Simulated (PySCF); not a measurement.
**C$_{15}$H$_{15}$La (La(Cp)3): density, localisation and related maps**

```
atom    x (Å)    y (Å)    z (Å)
  La   0.0000   0.0000   0.0000
   C   2.6069  -1.2202   0.0000
   C   2.5856  -0.3831  -1.1518
   C   2.5810   0.9779  -0.7109
   C   2.5810   0.9779   0.7109
   C   2.5856  -0.3831   1.1518
   H   2.6399  -2.3168   0.0000
   H   2.6295  -0.7230  -2.1965
   H   2.6051   1.8654  -1.3575
   H   2.6051   1.8654   1.3575
   H   2.6295  -0.7230   2.1965
   C  -0.2468   2.8678   0.0000
   C  -0.9611   2.4307  -1.1518
   C  -2.1374   1.7462  -0.7109
   C  -2.1374   1.7462   0.7109
   C  -0.9611   2.4307   1.1518
   H   0.6865   3.4446   0.0000
   H  -0.6886   2.6387  -2.1965
   H  -2.9180   1.3234  -1.3575
   H  -2.9180   1.3234   1.3575
   H  -0.6886   2.6387   2.1965
   C  -2.3602  -1.6476   0.0000
   C  -1.6245  -2.0477  -1.1518
   C  -0.4436  -2.7242  -0.7109
   C  -0.4436  -2.7242   0.7109
   C  -1.6245  -2.0477   1.1518
   H  -3.3264  -1.1278   0.0000
   H  -1.9409  -1.9157  -2.1965
   H   0.3129  -3.1887  -1.3575
   H   0.3129  -3.1887   1.3575
   H  -1.9409  -1.9157   2.1965
```

Core potentials replace the inner electrons of La.

Level of theory: RKS PBE, La lcecp-1-SVP with ECP46, C def2-SVP, H def2-SVP; non-relativistic Hamiltonian with scalar-relativistic core potentials where named; density fitting in PySCF 2.14.0.

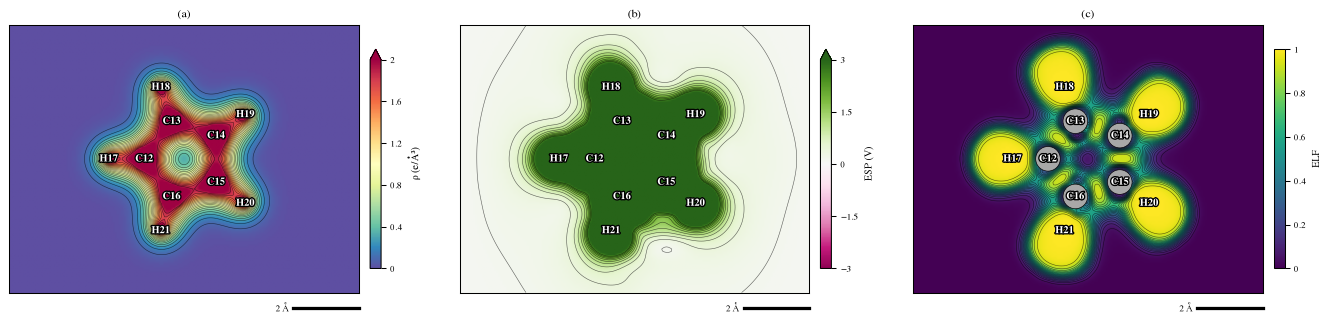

Figure 1. (a) electron density; (b) electrostatic potential; (c) ELF on the plane of atoms C13, C14 and C15. Grey discs cover the atomic cores in the ELF map.

> What do the fields say about this system?

Atoms in the plane: C and H. C–C (1.42 Å): the density is about 1.9 e/Å³ at the midpoint; the ELF peaks at about 0.95 between the atoms: localised, covalent bonding. C–H (1.10 Å): the density is about 1.9 e/Å³ at the midpoint; the ELF climbs to about 1 towards the hydrogen, as it does in any bond to H (a covalent bond by its length). The potential has no marked negative region in this plane.

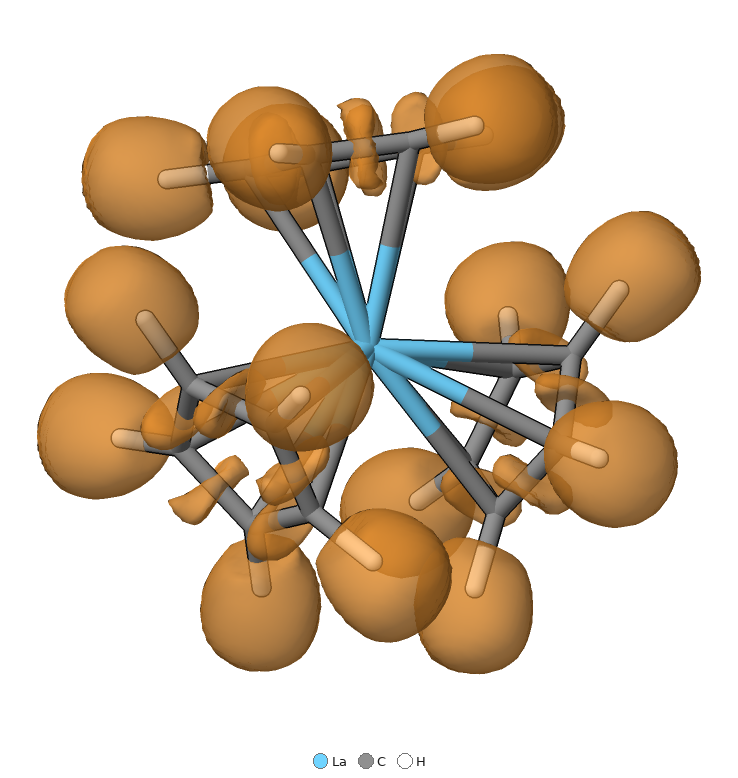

Figure 2. Isosurface of the ELF at 0.85 (orange), seen at a tilt. Core shells and regions of very low density are left out.

> Identify the bonds, lone pairs and shells in this picture.

The surface consists of 15 regions between bonded C–C atoms (shared pairs) and 15 regions around hydrogen nuclei. Along the contacts the grid gives the following. C–La (2.85 Å): the ELF peaks at about 0.70 in the valence shell of C, 0.7 Å from its nucleus, and drops to about 0.10 between the two atoms.

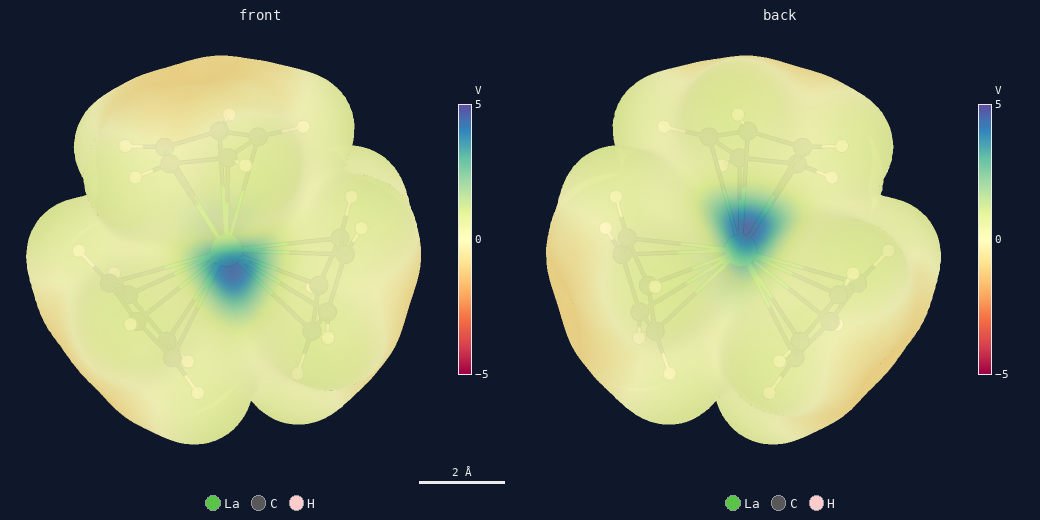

Figure 3. The electrostatic potential painted on the density surface at 0.002 e/bohr³, seen from the front and from behind; red is negative and blue positive.

> Which sites attract a positive test charge, and which a negative one?

A positive charge is drawn to the negative regions and a negative charge to the positive ones. The most negative region (about −1.0 V) lies over the C atoms, the most positive (about +4.1 V) over La1.

> How polar is the molecule by this calculation?

Its dipole moment is zero.

Timing: the PySCF run behind this (31 atoms in its input) needed 37 s on 8 threads of Arm Neoverse N1. The host was shared, so the time is rough.
